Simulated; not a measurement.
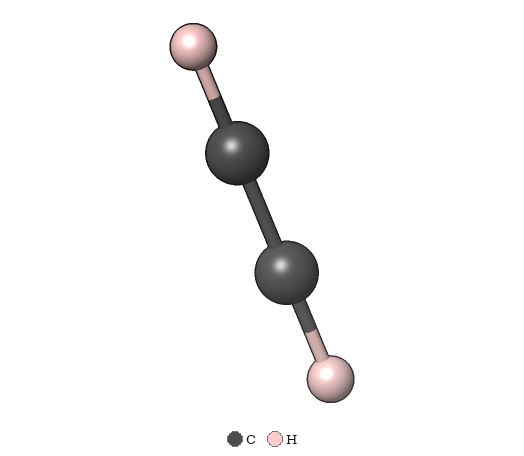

A ball-and-stick model of a molecule.

The geometry was computed by an optimisation with PBE0-D4/def2-TZVP. No frequency run is at hand to confirm it as a minimum.

Description:

Formula C2H2. This geometry has D∞h symmetry. All atoms lie on one line. Coordination: 2 C linear.

Timing: the PBE0-D4/def2-TZVP relaxation behind this (4 atoms in its input) took 1.2 s (wall time) on 4 threads of Arm Neoverse V2. The host was shared, so the time is rough. The program was a development build.
